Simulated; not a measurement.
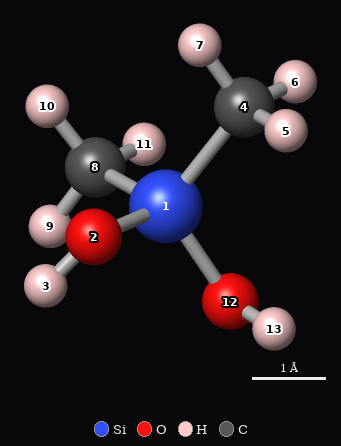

Fig. 1: The input geometry (ball-and-stick view, seen at a tilt; atoms are numbered from 1 in the order of the input).

## C$_{2}$H$_{8}$O$_{2}$Si: molecular dynamics (part 1 of 3)

C$_{2}$H$_{8}$O$_{2}$Si, computed with RKS B3LYP-D4/6-31G*.

It belongs to a series of runs on one base structure; here: dynamics from the start. Figures and captions count atoms from 1; the log counts them from 0 in places.

The input
```yaml
crystal:
  periodic: [false, false, false]
  atoms:
    - { symbol: Si, position_ang: [-0.082049, 0.007449, 0.004019] }
    - { symbol: O, position_ang: [-0.055563, -0.141122, 1.669435] }
    - { symbol: H, position_ang: [-0.920279, -0.074664, 2.099253] }
    - { symbol: C, position_ang: [1.716883, -0.064447, -0.503073] }
    - { symbol: H, position_ang: [2.197535, -0.997013, -0.185898] }
    - { symbol: H, position_ang: [1.818182, 0.016814, -1.591303] }
    - { symbol: H, position_ang: [2.276166, 0.761731, -0.04901] }
    - { symbol: C, position_ang: [-0.918559, 1.585197, -0.55343] }
    - { symbol: H, position_ang: [-1.975947, 1.608102, -0.26591] }
    - { symbol: H, position_ang: [-0.429814, 2.465112, -0.119988] }
    - { symbol: H, position_ang: [-0.875584, 1.678299, -1.644793] }
    - { symbol: O, position_ang: [-0.986625, -1.21345, -0.693857] }
    - { symbol: H, position_ang: [-0.656247, -2.109506, -0.536946] }
basis:
  gaussian: { orbitals: "6-31G*" }
hamiltonian:
  xc: b3lyp
  dispersion: d4
md:
  timestep: 0.25
  n_steps: 250
  ensemble: nvt_langevin
  temperature: 1000.0
  initial_velocities: maxwell_boltzmann
  seed: 263461
  friction: 0.05
```

Hardware: 2 threads of Arm Neoverse V1, 24 GiB of memory available, shared host.

Launched with:
```bash
dft run input.yaml --threads 2 --pin off --max-ram 3072MiB --backend cpu --events-out ev --progress --plain --runs-dir out
```

Output
```
Engine: dft, aarch64-unknown-linux-gnu
Functional definition: B3LYP
  parameter a0 = 0.2
  parameter ax = 0.72
  parameter ac = 0.81
  exchange = (1 - a0 - ax)*slater_x + ax*b88_x + a0*exact_x
  correlation = (1 - ac)*vwn_rpa_c + ac*lyp_c
1052 factors; integrals over basis functions are off by at most 4.2e-4 eV
mean field evaluation 1: about -14165.3057 eV, gradient 8.5e1 eV
mean field evaluation 2: about -14154.3466 eV, gradient 1.1e2 eV
mean field evaluation 4: about -14179.2785 eV, gradient 2.9e0 eV
mean field evaluation 8: about -14179.3065 eV, gradient 3.6e-2 eV
mean field -14179.30647256 eV, -521.0799017874 hartree, gradient 4.0e-5 eV, S^2 0.000000; 0 other end points of the search recorded, 0 dependent functions left out
the calculation of the forces begins
reference -14179.30669898 eV, -521.0799101081 hartree; 25, 25 occupied and 70, 70 virtual orbitals, 1052 factors
md step     0: t =     0.00 fs  T =   923.1 K  F+E_penalty+E_count = -14179.71814987 eV  E_kin = 1.551120 eV  (25 SCF iters)
these checks for a lower state are left out or cut short: starts, cluster_reference, orbital_swaps, neighbouring_geometries, increment
1052 factors; integrals over basis functions are off by at most 4.3e-4 eV
mean field evaluation 16: about -14179.2862 eV, gradient 1.1e0 eV
mean field -14179.29826226 eV, -521.0796000644 hartree, gradient 2.3e-5 eV, S^2 0.000000; 0 other end points of the search recorded, 0 dependent functions left out
the calculation of the forces begins
reference -14179.29848854 eV, -521.0796083800 hartree; 25, 25 occupied and 70, 70 virtual orbitals, 1052 factors
md step     1: t =     0.25 fs  T =   863.8 K  F+E_penalty+E_count = -14179.71014775 eV  E_kin = 1.451549 eV  (29 SCF iters)
[... from here on the SCF iterations and repeated set-up lines of each step are left out, up to the last step ...]
md step     2: t =     0.50 fs  T =   859.6 K  F+E_penalty+E_count = -14179.68768358 eV  E_kin = 1.444451 eV  (29 SCF iters)
md step     3: t =     0.75 fs  T =   776.3 K  F+E_penalty+E_count = -14179.65302223 eV  E_kin = 1.304544 eV  (29 SCF iters)
md step     4: t =     1.00 fs  T =   746.0 K  F+E_penalty+E_count = -14179.61113729 eV  E_kin = 1.253507 eV  (29 SCF iters)
md step     5: t =     1.25 fs  T =   696.1 K  F+E_penalty+E_count = -14179.56713981 eV  E_kin = 1.169666 eV  (29 SCF iters)
md step     6: t =     1.50 fs  T =   659.8 K  F+E_penalty+E_count = -14179.52336459 eV  E_kin = 1.108794 eV  (29 SCF iters)
md step     7: t =     1.75 fs  T =   667.4 K  F+E_penalty+E_count = -14179.48247347 eV  E_kin = 1.121411 eV  (28 SCF iters)
md step     8: t =     2.00 fs  T =   634.7 K  F+E_penalty+E_count = -14179.44452691 eV  E_kin = 1.066560 eV  (29 SCF iters)
md step     9: t =     2.25 fs  T =   608.5 K  F+E_penalty+E_count = -14179.40544217 eV  E_kin = 1.022592 eV  (28 SCF iters)
md step    10: t =     2.50 fs  T =   643.2 K  F+E_penalty+E_count = -14179.36746883 eV  E_kin = 1.080889 eV  (28 SCF iters)
md step    11: t =     2.75 fs  T =   634.2 K  F+E_penalty+E_count = -14179.33442159 eV  E_kin = 1.065624 eV  (29 SCF iters)
md step    12: t =     3.00 fs  T =   629.6 K  F+E_penalty+E_count = -14179.30569764 eV  E_kin = 1.057944 eV  (29 SCF iters)
md step    13: t =     3.25 fs  T =   639.3 K  F+E_penalty+E_count = -14179.28673389 eV  E_kin = 1.074244 eV  (29 SCF iters)
md step    14: t =     3.50 fs  T =   585.4 K  F+E_penalty+E_count = -14179.27182097 eV  E_kin = 0.983774 eV  (29 SCF iters)
md step    15: t =     3.75 fs  T =   571.1 K  F+E_penalty+E_count = -14179.25208424 eV  E_kin = 0.959607 eV  (27 SCF iters)
md step    16: t =     4.00 fs  T =   540.1 K  F+E_penalty+E_count = -14179.22784108 eV  E_kin = 0.907650 eV  (29 SCF iters)
md step    17: t =     4.25 fs  T =   543.4 K  F+E_penalty+E_count = -14179.20409736 eV  E_kin = 0.913045 eV  (27 SCF iters)
md step    18: t =     4.50 fs  T =   503.8 K  F+E_penalty+E_count = -14179.18166596 eV  E_kin = 0.846592 eV  (28 SCF iters)
md step    19: t =     4.75 fs  T =   493.7 K  F+E_penalty+E_count = -14179.16019718 eV  E_kin = 0.829684 eV  (29 SCF iters)
md step    20: t =     5.00 fs  T =   511.6 K  F+E_penalty+E_count = -14179.14145700 eV  E_kin = 0.859696 eV  (29 SCF iters)
md step    21: t =     5.25 fs  T =   471.3 K  F+E_penalty+E_count = -14179.12674426 eV  E_kin = 0.792031 eV  (29 SCF iters)
md step    22: t =     5.50 fs  T =   468.6 K  F+E_penalty+E_count = -14179.11382547 eV  E_kin = 0.787345 eV  (29 SCF iters)
md step    23: t =     5.75 fs  T =   521.6 K  F+E_penalty+E_count = -14179.10257691 eV  E_kin = 0.876544 eV  (29 SCF iters)
md step    24: t =     6.00 fs  T =   534.9 K  F+E_penalty+E_count = -14179.09215206 eV  E_kin = 0.898815 eV  (29 SCF iters)
md step    25: t =     6.25 fs  T =   551.9 K  F+E_penalty+E_count = -14179.08064687 eV  E_kin = 0.927321 eV  (29 SCF iters)
md step    26: t =     6.50 fs  T =   614.1 K  F+E_penalty+E_count = -14179.06913277 eV  E_kin = 1.031868 eV  (29 SCF iters)
md step    27: t =     6.75 fs  T =   583.8 K  F+E_penalty+E_count = -14179.05846230 eV  E_kin = 0.981032 eV  (29 SCF iters)
md step    28: t =     7.00 fs  T =   677.0 K  F+E_penalty+E_count = -14179.04804584 eV  E_kin = 1.137576 eV  (29 SCF iters)
md step    29: t =     7.25 fs  T =   654.0 K  F+E_penalty+E_count = -14179.04279406 eV  E_kin = 1.098975 eV  (29 SCF iters)
md step    30: t =     7.50 fs  T =   664.8 K  F+E_penalty+E_count = -14179.04028634 eV  E_kin = 1.117066 eV  (29 SCF iters)
md step    31: t =     7.75 fs  T =   650.9 K  F+E_penalty+E_count = -14179.03849253 eV  E_kin = 1.093736 eV  (29 SCF iters)
md step    32: t =     8.00 fs  T =   684.4 K  F+E_penalty+E_count = -14179.04342591 eV  E_kin = 1.150121 eV  (29 SCF iters)
md step    33: t =     8.25 fs  T =   709.6 K  F+E_penalty+E_count = -14179.05253816 eV  E_kin = 1.192398 eV  (29 SCF iters)
md step    34: t =     8.50 fs  T =   695.9 K  F+E_penalty+E_count = -14179.05758055 eV  E_kin = 1.169452 eV  (29 SCF iters)
md step    35: t =     8.75 fs  T =   713.5 K  F+E_penalty+E_count = -14179.05569662 eV  E_kin = 1.198871 eV  (29 SCF iters)
md step    36: t =     9.00 fs  T =   690.8 K  F+E_penalty+E_count = -14179.05014995 eV  E_kin = 1.160821 eV  (26 SCF iters)
md step    37: t =     9.25 fs  T =   739.2 K  F+E_penalty+E_count = -14179.04365915 eV  E_kin = 1.242102 eV  (29 SCF iters)
md step    38: t =     9.50 fs  T =   706.1 K  F+E_penalty+E_count = -14179.03183732 eV  E_kin = 1.186502 eV  (29 SCF iters)
md step    39: t =     9.75 fs  T =   653.0 K  F+E_penalty+E_count = -14179.01428703 eV  E_kin = 1.097226 eV  (29 SCF iters)
md step    40: t =    10.00 fs  T =   546.3 K  F+E_penalty+E_count = -14178.99965068 eV  E_kin = 0.918052 eV  (29 SCF iters)
md step    41: t =    10.25 fs  T =   607.8 K  F+E_penalty+E_count = -14178.99453748 eV  E_kin = 1.021346 eV  (29 SCF iters)
md step    42: t =    10.50 fs  T =   617.6 K  F+E_penalty+E_count = -14178.98893846 eV  E_kin = 1.037768 eV  (29 SCF iters)
md step    43: t =    10.75 fs  T =   605.0 K  F+E_penalty+E_count = -14178.97675571 eV  E_kin = 1.016576 eV  (29 SCF iters)
md step    44: t =    11.00 fs  T =   605.7 K  F+E_penalty+E_count = -14178.96168921 eV  E_kin = 1.017765 eV  (29 SCF iters)
md step    45: t =    11.25 fs  T =   656.8 K  F+E_penalty+E_count = -14178.94397493 eV  E_kin = 1.103646 eV  (29 SCF iters)
md step    46: t =    11.50 fs  T =   666.1 K  F+E_penalty+E_count = -14178.92566934 eV  E_kin = 1.119302 eV  (29 SCF iters)
md step    47: t =    11.75 fs  T =   634.1 K  F+E_penalty+E_count = -14178.91316883 eV  E_kin = 1.065460 eV  (29 SCF iters)
md step    48: t =    12.00 fs  T =   673.6 K  F+E_penalty+E_count = -14178.90784014 eV  E_kin = 1.131964 eV  (29 SCF iters)
md step    49: t =    12.25 fs  T =   606.8 K  F+E_penalty+E_count = -14178.90201904 eV  E_kin = 1.019603 eV  (29 SCF iters)
md step    50: t =    12.50 fs  T =   577.1 K  F+E_penalty+E_count = -14178.89875673 eV  E_kin = 0.969690 eV  (29 SCF iters)
md step    51: t =    12.75 fs  T =   604.2 K  F+E_penalty+E_count = -14178.89892800 eV  E_kin = 1.015253 eV  (29 SCF iters)
md step    52: t =    13.00 fs  T =   614.9 K  F+E_penalty+E_count = -14178.90238036 eV  E_kin = 1.033326 eV  (29 SCF iters)
md step    53: t =    13.25 fs  T =   538.1 K  F+E_penalty+E_count = -14178.91215575 eV  E_kin = 0.904195 eV  (29 SCF iters)
md step    54: t =    13.50 fs  T =   555.2 K  F+E_penalty+E_count = -14178.92318029 eV  E_kin = 0.932893 eV  (25 SCF iters)
md step    55: t =    13.75 fs  T =   588.8 K  F+E_penalty+E_count = -14178.93141269 eV  E_kin = 0.989401 eV  (29 SCF iters)
md step    56: t =    14.00 fs  T =   667.4 K  F+E_penalty+E_count = -14178.93365616 eV  E_kin = 1.121494 eV  (29 SCF iters)
md step    57: t =    14.25 fs  T =   621.1 K  F+E_penalty+E_count = -14178.93207147 eV  E_kin = 1.043615 eV  (29 SCF iters)
md step    58: t =    14.50 fs  T =   603.0 K  F+E_penalty+E_count = -14178.92721997 eV  E_kin = 1.013335 eV  (29 SCF iters)
md step    59: t =    14.75 fs  T =   639.2 K  F+E_penalty+E_count = -14178.91853832 eV  E_kin = 1.074066 eV  (29 SCF iters)
md step    60: t =    15.00 fs  T =   668.1 K  F+E_penalty+E_count = -14178.90833272 eV  E_kin = 1.122643 eV  (29 SCF iters)
md step    61: t =    15.25 fs  T =   669.7 K  F+E_penalty+E_count = -14178.89387121 eV  E_kin = 1.125413 eV  (29 SCF iters)
md step    62: t =    15.50 fs  T =   735.7 K  F+E_penalty+E_count = -14178.87729153 eV  E_kin = 1.236337 eV  (29 SCF iters)
md step    63: t =    15.75 fs  T =   749.2 K  F+E_penalty+E_count = -14178.86486390 eV  E_kin = 1.258870 eV  (29 SCF iters)
md step    64: t =    16.00 fs  T =   791.0 K  F+E_penalty+E_count = -14178.85729463 eV  E_kin = 1.329142 eV  (29 SCF iters)
md step    65: t =    16.25 fs  T =   777.4 K  F+E_penalty+E_count = -14178.85699820 eV  E_kin = 1.306303 eV  (29 SCF iters)
md step    66: t =    16.50 fs  T =   787.3 K  F+E_penalty+E_count = -14178.86704307 eV  E_kin = 1.322905 eV  (29 SCF iters)
md step    67: t =    16.75 fs  T =   782.1 K  F+E_penalty+E_count = -14178.89146605 eV  E_kin = 1.314183 eV  (28 SCF iters)
md step    68: t =    17.00 fs  T =   786.2 K  F+E_penalty+E_count = -14178.92914015 eV  E_kin = 1.321146 eV  (28 SCF iters)
md step    69: t =    17.25 fs  T =   768.3 K  F+E_penalty+E_count = -14178.97441458 eV  E_kin = 1.291026 eV  (28 SCF iters)
md step    70: t =    17.50 fs  T =   787.7 K  F+E_penalty+E_count = -14179.02349747 eV  E_kin = 1.323626 eV  (29 SCF iters)
md step    71: t =    17.75 fs  T =   763.2 K  F+E_penalty+E_count = -14179.07354335 eV  E_kin = 1.282489 eV  (28 SCF iters)
md step    72: t =    18.00 fs  T =   737.5 K  F+E_penalty+E_count = -14179.12038993 eV  E_kin = 1.239329 eV  (26 SCF iters)
md step    73: t =    18.25 fs  T =   780.9 K  F+E_penalty+E_count = -14179.15855891 eV  E_kin = 1.312279 eV  (28 SCF iters)
md step    74: t =    18.50 fs  T =   772.5 K  F+E_penalty+E_count = -14179.18676589 eV  E_kin = 1.298094 eV  (29 SCF iters)
md step    75: t =    18.75 fs  T =   782.0 K  F+E_penalty+E_count = -14179.20549244 eV  E_kin = 1.314105 eV  (29 SCF iters)
md step    76: t =    19.00 fs  T =   789.7 K  F+E_penalty+E_count = -14179.21783755 eV  E_kin = 1.326982 eV  (29 SCF iters)
md step    77: t =    19.25 fs  T =   866.7 K  F+E_penalty+E_count = -14179.22333173 eV  E_kin = 1.456450 eV  (29 SCF iters)
md step    78: t =    19.50 fs  T =   860.9 K  F+E_penalty+E_count = -14179.22030517 eV  E_kin = 1.446713 eV  (29 SCF iters)
md step    79: t =    19.75 fs  T =   914.0 K  F+E_penalty+E_count = -14179.21239536 eV  E_kin = 1.535826 eV  (27 SCF iters)
md step    80: t =    20.00 fs  T =   938.2 K  F+E_penalty+E_count = -14179.20098744 eV  E_kin = 1.576514 eV  (28 SCF iters)
md step    81: t =    20.25 fs  T =   880.1 K  F+E_penalty+E_count = -14179.18654283 eV  E_kin = 1.478892 eV  (28 SCF iters)
md step    82: t =    20.50 fs  T =   873.8 K  F+E_penalty+E_count = -14179.16899380 eV  E_kin = 1.468326 eV  (28 SCF iters)
md step    83: t =    20.75 fs  T =   837.5 K  F+E_penalty+E_count = -14179.14740337 eV  E_kin = 1.407259 eV  (28 SCF iters)
md step    84: t =    21.00 fs  T =   871.7 K  F+E_penalty+E_count = -14179.12492936 eV  E_kin = 1.464834 eV  (28 SCF iters)
md step    85: t =    21.25 fs  T =   831.3 K  F+E_penalty+E_count = -14179.10385129 eV  E_kin = 1.396904 eV  (29 SCF iters)
md step    86: t =    21.50 fs  T =   864.7 K  F+E_penalty+E_count = -14179.08843059 eV  E_kin = 1.453095 eV  (29 SCF iters)
md step    87: t =    21.75 fs  T =   871.3 K  F+E_penalty+E_count = -14179.07885819 eV  E_kin = 1.464167 eV  (29 SCF iters)
md step    88: t =    22.00 fs  T =   880.3 K  F+E_penalty+E_count = -14179.07231572 eV  E_kin = 1.479284 eV  (29 SCF iters)
md step    89: t =    22.25 fs  T =   836.6 K  F+E_penalty+E_count = -14179.06742381 eV  E_kin = 1.405884 eV  (29 SCF iters)
md step    90: t =    22.50 fs  T =   857.3 K  F+E_penalty+E_count = -14179.05949471 eV  E_kin = 1.440623 eV  (29 SCF iters)
md step    91: t =    22.75 fs  T =   856.6 K  F+E_penalty+E_count = -14179.04300645 eV  E_kin = 1.439395 eV  (27 SCF iters)
md step    92: t =    23.00 fs  T =   869.4 K  F+E_penalty+E_count = -14179.01791331 eV  E_kin = 1.460978 eV  (29 SCF iters)
md step    93: t =    23.25 fs  T =   849.9 K  F+E_penalty+E_count = -14178.98945577 eV  E_kin = 1.428239 eV  (29 SCF iters)
md step    94: t =    23.50 fs  T =   773.1 K  F+E_penalty+E_count = -14178.95844906 eV  E_kin = 1.299151 eV  (29 SCF iters)
md step    95: t =    23.75 fs  T =   802.5 K  F+E_penalty+E_count = -14178.92020023 eV  E_kin = 1.348443 eV  (29 SCF iters)
md step    96: t =    24.00 fs  T =   830.3 K  F+E_penalty+E_count = -14178.88135975 eV  E_kin = 1.395281 eV  (29 SCF iters)
md step    97: t =    24.25 fs  T =   846.1 K  F+E_penalty+E_count = -14178.84585297 eV  E_kin = 1.421733 eV  (29 SCF iters)
md step    98: t =    24.50 fs  T =   964.1 K  F+E_penalty+E_count = -14178.81090168 eV  E_kin = 1.620057 eV  (29 SCF iters)
md step    99: t =    24.75 fs  T =   864.6 K  F+E_penalty+E_count = -14178.77904547 eV  E_kin = 1.452803 eV  (29 SCF iters)
md step   100: t =    25.00 fs  T =   951.7 K  F+E_penalty+E_count = -14178.74937946 eV  E_kin = 1.599178 eV  (29 SCF iters)
md step   101: t =    25.25 fs  T =   982.1 K  F+E_penalty+E_count = -14178.71927494 eV  E_kin = 1.650227 eV  (29 SCF iters)
md step   102: t =    25.50 fs  T =   967.7 K  F+E_penalty+E_count = -14178.69235263 eV  E_kin = 1.626046 eV  (29 SCF iters)
md step   103: t =    25.75 fs  T =   918.1 K  F+E_penalty+E_count = -14178.67197672 eV  E_kin = 1.542689 eV  (29 SCF iters)
md step   104: t =    26.00 fs  T =   939.0 K  F+E_penalty+E_count = -14178.66355897 eV  E_kin = 1.577864 eV  (29 SCF iters)
md step   105: t =    26.25 fs  T =   994.8 K  F+E_penalty+E_count = -14178.66793941 eV  E_kin = 1.671603 eV  (29 SCF iters)
md step   106: t =    26.50 fs  T =  1119.8 K  F+E_penalty+E_count = -14178.67561536 eV  E_kin = 1.881715 eV  (29 SCF iters)
md step   107: t =    26.75 fs  T =  1158.4 K  F+E_penalty+E_count = -14178.67926891 eV  E_kin = 1.946631 eV  (29 SCF iters, 3 dispersion substeps)
md step   108: t =    27.00 fs  T =  1117.4 K  F+E_penalty+E_count = -14178.67968688 eV  E_kin = 1.877677 eV  (29 SCF iters, 3 dispersion substeps)
md step   109: t =    27.25 fs  T =  1192.9 K  F+E_penalty+E_count = -14178.67367212 eV  E_kin = 2.004568 eV  (29 SCF iters, 3 dispersion substeps)
md step   110: t =    27.50 fs  T =  1167.8 K  F+E_penalty+E_count = -14178.66541706 eV  E_kin = 1.962377 eV  (27 SCF iters, 3 dispersion substeps)
md step   111: t =    27.75 fs  T =  1102.5 K  F+E_penalty+E_count = -14178.65879673 eV  E_kin = 1.852629 eV  (29 SCF iters, 3 dispersion substeps)
md step   112: t =    28.00 fs  T =  1049.6 K  F+E_penalty+E_count = -14178.65053110 eV  E_kin = 1.763710 eV  (29 SCF iters, 3 dispersion substeps)
md step   113: t =    28.25 fs  T =  1042.7 K  F+E_penalty+E_count = -14178.64113509 eV  E_kin = 1.752054 eV  (29 SCF iters, 3 dispersion substeps)
md step   114: t =    28.50 fs  T =  1025.7 K  F+E_penalty+E_count = -14178.63502739 eV  E_kin = 1.723497 eV  (28 SCF iters, 3 dispersion substeps)
md step   115: t =    28.75 fs  T =   986.2 K  F+E_penalty+E_count = -14178.63663647 eV  E_kin = 1.657126 eV  (29 SCF iters, 3 dispersion substeps)
md step   116: t =    29.00 fs  T =  1041.2 K  F+E_penalty+E_count = -14178.64205345 eV  E_kin = 1.749579 eV  (29 SCF iters, 3 dispersion substeps)
md step   117: t =    29.25 fs  T =   998.2 K  F+E_penalty+E_count = -14178.65386124 eV  E_kin = 1.677328 eV  (29 SCF iters, 3 dispersion substeps)
md step   118: t =    29.50 fs  T =   922.4 K  F+E_penalty+E_count = -14178.67392043 eV  E_kin = 1.550016 eV  (29 SCF iters, 3 dispersion substeps)
md step   119: t =    29.75 fs  T =   930.1 K  F+E_penalty+E_count = -14178.69505715 eV  E_kin = 1.562872 eV  (29 SCF iters, 3 dispersion substeps)
md step   120: t =    30.00 fs  T =   914.0 K  F+E_penalty+E_count = -14178.71132097 eV  E_kin = 1.535885 eV  (28 SCF iters, 3 dispersion substeps)
md step   121: t =    30.25 fs  T =   816.8 K  F+E_penalty+E_count = -14178.72454893 eV  E_kin = 1.372601 eV  (29 SCF iters, 3 dispersion substeps)
md step   122: t =    30.50 fs  T =   809.9 K  F+E_penalty+E_count = -14178.73962229 eV  E_kin = 1.360982 eV  (29 SCF iters, 3 dispersion substeps)
md step   123: t =    30.75 fs  T =   827.8 K  F+E_penalty+E_count = -14178.75922682 eV  E_kin = 1.390935 eV  (29 SCF iters, 3 dispersion substeps)
md step   124: t =    31.00 fs  T =   718.3 K  F+E_penalty+E_count = -14178.78340009 eV  E_kin = 1.207030 eV  (29 SCF iters, 3 dispersion substeps)
md step   125: t =    31.25 fs  T =   769.1 K  F+E_penalty+E_count = -14178.81333464 eV  E_kin = 1.292373 eV  (29 SCF iters, 3 dispersion substeps)
md step   126: t =    31.50 fs  T =   736.3 K  F+E_penalty+E_count = -14178.83986726 eV  E_kin = 1.237302 eV  (29 SCF iters, 3 dispersion substeps)
md step   127: t =    31.75 fs  T =   736.8 K  F+E_penalty+E_count = -14178.85568575 eV  E_kin = 1.238153 eV  (28 SCF iters, 3 dispersion substeps)
md step   128: t =    32.00 fs  T =   763.5 K  F+E_penalty+E_count = -14178.85539579 eV  E_kin = 1.283021 eV  (28 SCF iters, 3 dispersion substeps)
md step   129: t =    32.25 fs  T =   825.8 K  F+E_penalty+E_count = -14178.83538049 eV  E_kin = 1.387617 eV  (26 SCF iters, 3 dispersion substeps)
md step   130: t =    32.50 fs  T =   870.6 K  F+E_penalty+E_count = -14178.79722373 eV  E_kin = 1.462937 eV  (28 SCF iters, 3 dispersion substeps)
md step   131: t =    32.75 fs  T =   846.1 K  F+E_penalty+E_count = -14178.74865033 eV  E_kin = 1.421734 eV  (29 SCF iters, 3 dispersion substeps)
md step   132: t =    33.00 fs  T =   805.5 K  F+E_penalty+E_count = -14178.69132697 eV  E_kin = 1.353562 eV  (29 SCF iters, 3 dispersion substeps)
md step   133: t =    33.25 fs  T =   726.9 K  F+E_penalty+E_count = -14178.62363898 eV  E_kin = 1.221539 eV  (29 SCF iters, 3 dispersion substeps)
md step   134: t =    33.50 fs  T =   684.6 K  F+E_penalty+E_count = -14178.55165401 eV  E_kin = 1.150356 eV  (29 SCF iters, 3 dispersion substeps)
md step   135: t =    33.75 fs  T =   648.6 K  F+E_penalty+E_count = -14178.48186251 eV  E_kin = 1.089837 eV  (29 SCF iters, 3 dispersion substeps)
```

Cost: the B3LYP-D4/6-31G* dynamics run behind this (13 atoms in its input) took 11 min (wall time) on 2 threads of Arm Neoverse V1. The machine was shared, and the program was a development build.
